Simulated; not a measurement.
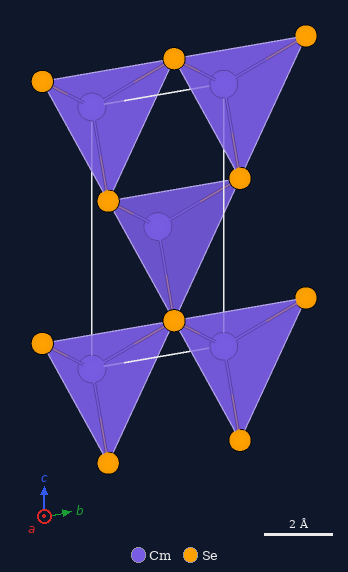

Starting structure of a crystal of CmSe (built on the zincblende type). A polyhedral model of the reduced cell, seen along the a axis. Lengths and directions refer to the drawn axes.

Case: volume × 0.980.

These are results of DFT PBE, scalar-relativistic, plane waves, PAW, not measurements.

The input:
```yaml
crystal:
  lattice:
    - [0.0, 3.2401989579, 3.2401989579]
    - [3.2401989579, 0.0, 3.2401989579]
    - [6.5824044222, 6.5824044222, -0.1020065065]
  atoms:
    - { symbol: Cm, position: [0.0016918757, 0.0016918757, -0.0025378136], spin: 7.12 }
    - { symbol: Se, position: [0.2483081006, 0.2483081006, 0.1275378491] }
    - { symbol: Cm, position: [0.0016915721, 0.0016915721, 0.4974626419], spin: -7.12 }
    - { symbol: Se, position: [0.2483084515, 0.2483084515, 0.6275373227] }
basis:
  ecutwfc: 420
  ecutrho_ratio: 4
kpoints:
  mp_grid: { grid: [10, 10, 5] }
hamiltonian:
  xc: pbe
scf:
  occupations: { method: gaussian, width: 0.05 }
output:
  forces: true
  stress: true
  eigenvalues: true
  populations: true
magnetization:
  spin_polarized: true
relax:
  f_tol: 0.01
  max_steps: 40
  cell: { stress_tol: 0.1, fix: [volume] }
```

### What does the optimiser find from here?

Over 2 accepted moves (3 points after the start) the energy falls by 0.1 meV per atom. The largest force component goes from 0.013 to 0.0049 eV/Å. Pressure: 0.85 GPa at the start and 0.82 GPa at the end. The SCF was repeated once at an unchanged geometry on a basis and grid sized afresh for the cell, which shifted the energy by less than 0.05 meV per atom at most. The largest moves relative to the cell, 0.008 Å, are those of Cm1, Se2, Cm3 and Se4. Se4 goes along [−1 −1 3]. Largest moves by element: Se 0.008 Å, Cm 0.008 Å. The drawn cell changes at constant volume: a = b 4.582 → 4.572 Å (−0.2 %), c 8.104 → 8.133 Å (+0.4 %). The space group stays R3m (No. 160). The run may lie on a higher electronic state than the lowest, so the end point isn't shown to be the ground-state structure.

Final geometry:

```
CELL_PARAMETERS angstrom
0.00000 3.23312 3.23312
3.23312 0.00000 3.23312
6.59706 6.59706 -0.13082
ATOMIC_POSITIONS crystal
Cm 0.00241 0.00241 0.99638
Se 0.24759 0.24759 0.12862
Cm 0.00241 0.00241 0.49638
Se 0.24759 0.24759 0.62862
```

Run time: the PBE fixed-volume relaxation behind this (4 atoms in its input) took 4.8 min (wall time) on 2 threads (processor not recorded). The program was a development build.
